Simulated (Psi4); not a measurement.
BN: property calculation

BN (boron nitride), multiplicity 3, computed with r2SCAN/cc-pVTZ, UKS (Psi4 1.11).

The geometry comes from this level: PBE0-D4/def2-TZVP.

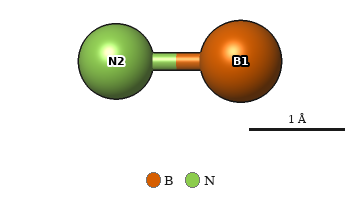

**Figure 1.** The input geometry (ball-and-stick view, seen on its broad side; atoms are numbered from 1 in the order of the input). Bond lengths as drawn: B–N 1.32 Å.

**Input file (input.inp)**
```
memory 1600 mb

molecule molecule1 {
  0 3
  B      0.000000     0.000000    -0.023520
  N      0.000000     0.000000     1.291950
  units angstrom
  symmetry c1
}

set {
  basis                cc-pVTZ
  reference            uks
  puream               true
  scf_type             pk
  dft_radial_points    99
  dft_spherical_points 590
  d_convergence        1e-06
  e_convergence        1e-06
  maxiter              100
}

E, wfn = energy("r2scan", return_wfn=True)
oeprop(wfn, "DIPOLE", "QUADRUPOLE", "MULLIKEN_CHARGES", "LOWDIN_CHARGES")
print_variables()
```

Hardware: 1 thread of Intel Xeon @ 2.70GHz, 189 GiB of memory available, shared host.

Launch command:
```bash
psi4 -n 1 input.inp input.out
```

**What the program printed**
```
Psi4 1.11 release

   => Loading Basis Set <=

    Name: CC-PVTZ
    Role: ORBITAL
    Keyword: BASIS

         ---------------------------------------------------------
                                   SCF
                              UKS Reference
                        1 Threads,   1525 MiB Core
         ---------------------------------------------------------

  ==> Geometry <==

    Molecular point group: c1
    Full point group: C_inf_v

    Geometry (in Angstrom), charge = 0, multiplicity = 3:

       Center              X                  Y                   Z               Mass
    ------------   -----------------  -----------------  -----------------  -----------------
         B            0.000000000000     0.000000000000    -0.736460274019    11.009305360000
         N            0.000000000000     0.000000000000     0.579009725981    14.003074004430

  Running in c1 symmetry.

  Rotational constants: A = ************  B =      1.58054  C =      1.58054 [cm^-1]
  Rotational constants: A = ************  B =  47383.48596  C =  47383.48596 [MHz]
  Nuclear repulsion =   14.079532314267903

  Charge       = 0
  Multiplicity = 3
  Electrons    = 12
  Nalpha       = 7
  Nbeta        = 5

  ==> Algorithm <==

  SCF Algorithm Type is PK.
  DIIS enabled.
  MOM disabled.
  Fractional occupation disabled.
  Guess Type is SAD.
  Energy threshold   = 1.00e-06
  Density threshold  = 1.00e-06
  Integral threshold = 1.00e-12

  ==> Primary Basis <==

  Basis Set: CC-PVTZ
    Blend: CC-PVTZ
    Number of shells: 20
    Number of basis functions: 60
    Number of Cartesian functions: 70
    Spherical Harmonics?: true
    Max angular momentum: 3

  ==> DFT Potential <==

   => LibXC <=

    Version 7.1.2

   => Composite Functional: R2SCAN <=

    r2SCAN Meta-GGA XC Functional  (0.1021/acs.jpclett.0c02405)

    Deriv               =              1
    GGA                 =           TRUE
    Meta                =           TRUE

    Exchange Hybrid     =          FALSE
    MP2 Hybrid          =          FALSE

   => Exchange Functionals <=

    1.0000   XC_MGGA_X_R2SCAN

   => Correlation Functionals <=

    1.0000   XC_MGGA_C_R2SCAN

   => LibXC Density Thresholds  <==

    XC_MGGA_C_R2SCAN:  1.00E-15
    XC_MGGA_X_R2SCAN:  1.00E-11

   => Molecular Quadrature <=

    Radial Scheme          =       TREUTLER
    Pruning Scheme         =           NONE
    Nuclear Scheme         =       TREUTLER

    Blocking Scheme        =         OCTREE
    BS radius alpha        =              1
    Pruning alpha          =              1
    Radial Points          =             99
    Spherical Points       =            590
    Total Points           =         112569
    Total Blocks           =            922
    Max Points             =            256
    Max Functions          =             60
    Weights Tolerance      =       1.00E-15

  ==> Integral Setup <==

  Using in-core PK algorithm.
   Calculation information:
      Number of atoms:                   2
      Number of AO shells:              20
      Number of primitives:             52
      Number of atomic orbitals:        70
      Number of basis functions:        60

      Integral cutoff                 1.00e-12
      Number of threads:                 1

  Performing in-core PK
  Using 3350730 doubles for integral storage.
  We computed 22155 shell quartets total.
  Whereas there are 22155 unique shell quartets.

  ==> DiskJK: Disk-Based J/K Matrices <==

    J tasked:                  Yes
    K tasked:                   No
    wK tasked:                  No
    Memory [MiB]:              676
    Schwarz Cutoff:          1E-12

  Cached 100.0% of DFT collocation blocks in 0.457 [GiB].

  Minimum eigenvalue in the overlap matrix is 2.6629151167E-03.
  Reciprocal condition number of the overlap matrix is 6.5441850070E-04.
    Using symmetric orthogonalization.

  ==> Pre-Iterations <==

  SCF Guess: Superposition of Atomic Densities via on-the-fly atomic UHF (no occupation information).

   -------------------------
    Irrep   Nso     Nmo
   -------------------------
     A         60      60
   -------------------------
    Total      60      60
   -------------------------

  ==> Iterations <==

                        Total Energy        Delta E     RMS |[F,P]|

   @UKS iter SAD:   -78.82380133028961   -7.88238e+01   0.00000e+00
   @UKS iter   1:   -79.22915505656763   -4.05354e-01   9.92650e-03 DIIS/ADIIS
   @UKS iter   2:   -77.83182237894289    1.39733e+00   2.44812e-02 DIIS/ADIIS
   @UKS iter   3:   -79.38088624304376   -1.54906e+00   2.38812e-03 DIIS/ADIIS
   @UKS iter   4:   -79.39455925220172   -1.36730e-02   5.99557e-04 DIIS/ADIIS
   @UKS iter   5:   -79.39529115056358   -7.31898e-04   8.51607e-05 DIIS
   @UKS iter   6:   -79.39530570008475   -1.45495e-05   2.84500e-05 DIIS
   @UKS iter   7:   -79.39530750109101   -1.80101e-06   1.08126e-05 DIIS
   @UKS iter   8:   -79.39530782884712   -3.27756e-07   2.45590e-06 DIIS
   @UKS iter   9:   -79.39530788037968   -5.15326e-08   8.47803e-07 DIIS
  Energy and wave function converged.

  ==> Post-Iterations <==

   Electrons on quadrature grid:
      Nalpha   =    6.9999999928 ; deviation = -7.203e-09
      Nbeta    =    4.9999999926 ; deviation = -7.427e-09
      Ntotal   =   11.9999999854 ; deviation = -1.463e-08

   @Spin Contamination Metric:   7.075635492E-03
   @S^2 Expected:                2.000000000E+00
   @S^2 Observed:                2.007075635E+00
   @S   Expected:                1.000000000E+00
   @S   Observed:                1.000000000E+00

    Orbital Energies [Eh]
    ---------------------

    Alpha Occupied:

       1A    -14.213092     2A     -6.723432     3A     -0.815902
       4A     -0.381112     5A     -0.349535     6A     -0.296886
       7A     -0.295520

    Alpha Virtual:

       8A     -0.070579     9A     -0.041679    10A      0.115284
      11A      0.175121    12A      0.197381    13A      0.206284
      14A      0.371293    15A      0.375661    16A      0.380757
      17A      0.492171    18A      0.502736    19A      0.523311
      20A      0.544648    21A      0.565564    22A      0.838441
      23A      0.884181    24A      1.078072    25A      1.078817
      26A      1.237968    27A      1.249201    28A      1.249655
      29A      1.369209    30A      1.396028    31A      1.714891
      32A      1.721892    33A      1.722530    34A      1.789079
      35A      1.789872    36A      1.850385    37A      1.862428
      38A      1.894256    39A      1.895039    40A      2.132045
      41A      2.297058    42A      2.311947    43A      2.319594
      44A      3.134963    45A      3.178396    46A      3.362027
      47A      3.967950    48A      3.967963    49A      4.211835
      50A      4.212203    51A      4.558861    52A      4.569868
      53A      4.599626    54A      4.601035    55A      4.603692
      56A      5.060148    57A      5.096700    58A      5.195687
      59A      5.257341    60A      8.610875

    Beta Occupied:

       1A    -14.194102     2A     -6.706665     3A     -0.745472
       4A     -0.322171     5A     -0.278718

    Beta Virtual:

       6A     -0.219724     7A     -0.162368     8A      0.004011
       9A      0.042172    10A      0.139355    11A      0.225029
      12A      0.238579    13A      0.240759    14A      0.419059
      15A      0.424381    16A      0.439138    17A      0.508856
      18A      0.563176    19A      0.578367    20A      0.590375
      21A      0.590561    22A      0.869657    23A      0.941087
      24A      1.121091    25A      1.137775    26A      1.287833
      27A      1.294488    28A      1.331978    29A      1.417748
      30A      1.425968    31A      1.765705    32A      1.767418
      33A      1.781957    34A      1.834511    35A      1.841440
      36A      1.942821    37A      1.954564    38A      1.967504
      39A      1.973194    40A      2.183933    41A      2.355815
      42A      2.363044    43A      2.367309    44A      3.193160
      45A      3.209030    46A      3.397669    47A      4.001632
      48A      4.008118    49A      4.250701    50A      4.252977
      51A      4.600194    52A      4.613853    53A      4.638444
      54A      4.649579    55A      4.651424    56A      5.097568
      57A      5.109805    58A      5.221501    59A      5.281049
      60A      8.630739

    Final Occupation by Irrep:
              A
    DOCC [     5 ]
    SOCC [     2 ]
    NA   [     7 ]
    NB   [     5 ]

  @UKS Final Energy:   -79.39530788037968

   => Energetics <=

    Nuclear Repulsion Energy =             14.0795323142679027
    One-Electron Energy =                -134.5702645377358238
    Two-Electron Energy =                  51.8831645509377211
    DFT Exchange-Correlation Energy =     -10.7877402078494775
    Empirical Dispersion Energy =           0.0000000000000000
    VV10 Nonlocal Energy =                  0.0000000000000000
    Total Energy =                        -79.3953078803796757

  UHF NO Occupations:
  HONO-2 :    5  A 1.9980760
  HONO-1 :    6  A 1.0000000
  HONO-0 :    7  A 1.0000000
  LUNO+0 :    8  A 0.0019240
  LUNO+1 :    9  A 0.0009439
  LUNO+2 :   10  A 0.0006696
  LUNO+3 :   11  A 0.0000016

Computation Completed

Properties will be evaluated at   0.000000,   0.000000,   0.000000 [a0]

Properties computed using the SCF density matrix

 Multipole Moments:

 ------------------------------------------------------------------------------------
     Multipole            Electronic (a.u.)      Nuclear  (a.u.)        Total (a.u.)
 ------------------------------------------------------------------------------------

 L = 1.  Multiply by 2.5417464519 to convert [e a0] to [Debye]
 Dipole X            :          0.0000000            0.0000000            0.0000000
 Dipole Y            :          0.0000000            0.0000000            0.0000000
 Dipole Z            :         -1.5049492            0.7006475           -0.8043016
 Magnitude           :                                                    0.8043016

 ------------------------------------------------------------------------------------

	total time  =          9 seconds =       0.15 minutes

Properties will be evaluated at   0.000000,   0.000000,   0.000000 [a0]
OEProp: No title given, name of density matrix used for the following properties is 'SCF alpha density'

 Multipole Moments:

 ------------------------------------------------------------------------------------
     Multipole            Electronic (a.u.)      Nuclear  (a.u.)        Total (a.u.)
 ------------------------------------------------------------------------------------

 L = 1.  Multiply by 2.5417464519 to convert [e a0] to [Debye]
 Dipole X            :          0.0000000            0.0000000            0.0000000
 Dipole Y            :          0.0000000            0.0000000            0.0000000
 Dipole Z            :         -1.5049492            0.7006475           -0.8043016
 Magnitude           :                                                    0.8043016

 L = 2.  Multiply by 1.3450342976 to convert [e a0^2] to [Debye ang]
 Quadrupole XX       :         -8.9395528            0.0000000           -8.9395528
 Quadrupole XY       :          0.0069717            0.0000000            0.0069717
 Quadrupole XZ       :          0.0000000            0.0000000            0.0000000
 Quadrupole YY       :         -7.4917338            0.0000000           -7.4917338
 Quadrupole YZ       :         -0.0000000            0.0000000           -0.0000000
 Quadrupole ZZ       :        -26.9133645           18.0647118           -8.8486527
 Traceless XX        :          5.5086643           -6.0215706           -0.5129063
 Traceless YY        :          6.9564832           -6.0215706            0.9349126
 Traceless ZZ        :        -12.4651475           12.0431412           -0.4220063

 ------------------------------------------------------------------------------------
  Mulliken Charges: (a.u.)
   Center  Symbol    Alpha    Beta     Spin     Total
       1     B     3.05550  1.84631  1.20920  0.09819
       2     N     3.94450  3.15369  0.79080 -0.09819

   Total alpha =  7.00000, Total beta =  5.00000, Total charge =  0.00000

  Lowdin Charges: (a.u.)
   Center  Symbol    Alpha    Beta     Spin     Total
       1     B     3.25158  1.99382  1.25776 -0.24539
       2     N     3.74842  3.00618  0.74224  0.24539

  Total alpha =  7.00000, Total beta =  5.00000, Total charge =  0.00000

  Variable Map:
  ----------------------------------------------------------------------------
  "CURRENT ENERGY"              =>     -79.395307880380
  "CURRENT REFERENCE ENERGY"    =>     -79.395307880380
  "DD SOLVATION ENERGY"         =>       0.000000000000
  "DFT FUNCTIONAL TOTAL ENERGY" =>     -79.395307880380
  "DFT TOTAL ENERGY"            =>     -79.395307880380
  "DFT VV10 ENERGY"             =>       0.000000000000
  "DFT XC ENERGY"               =>     -10.787740207849
  "GRID ELECTRONS ALPHA"        =>       6.999999992797
  "GRID ELECTRONS BETA"         =>       4.999999992573
  "GRID ELECTRONS TOTAL"        =>      11.999999985370
  "NUCLEAR REPULSION ENERGY"    =>      14.079532314268
  "ONE-ELECTRON ENERGY"         =>    -134.570264537736
  "PCM POLARIZATION ENERGY"     =>       0.000000000000
  "PE ENERGY"                   =>       0.000000000000
  "SCF ITERATION ENERGY"        =>     -79.395307880380
  "SCF ITERATIONS"              =>       9.000000000000
  "SCF TOTAL ENERGY"            =>     -79.395307880380
  "TWO-ELECTRON ENERGY"         =>      51.883164550938
  "XC GRID RADIAL POINTS"       =>      99.000000000000
  "XC GRID SPHERICAL POINTS"    =>     590.000000000000
  "XC GRID TOTAL POINTS"        =>  112569.000000000000

  Array Variable Map:
  ----------------------------------------------------------------------------
  "CURRENT DIPOLE"              =>       0.000000000000 ... -0.804301625793 1 by 3
  "DIPOLE"                      =>       0.000000000000 ... -0.804301625793 1 by 3
  "QUADRUPOLE"                  =>      -8.939552776740 ... -8.848652697403 1 by 6
  "SCF DIPOLE"                  =>       0.000000000000 ... -0.804301625793 1 by 3
  "SCF TOTAL ENERGIES"          =>     -78.823801330290 ... -79.395307880380 1 by 10

    Psi4 run time: 0:00:09.75
```

**Summary**

- outcome: converged
- total energy: −79.395308 hartree
- basis functions: 60
- ⟨S²⟩: 2.007
- dipole moment: 2.04 D
- wall time: 11 s
- peak memory: 0.73 GiB
